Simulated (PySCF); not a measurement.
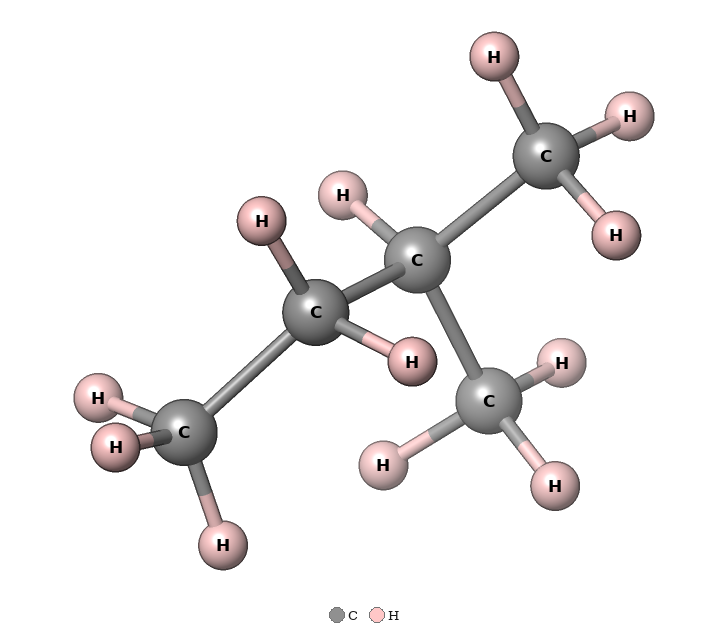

Orthographic view. Atoms fade into the background with distance from the viewer. Geometry: a distorted geometry made from a computed GFN2-xTB structure, not a minimum.

Q: Write the InChI string.

A: InChI=1S/C5H12/c1-4-5(2)3/h5H,4H2,1-3H3

The PBE0/pcSseg-1 NMR shielding run behind this (17 atoms in its input) took 15 s (wall time) on one thread (processor not recorded).
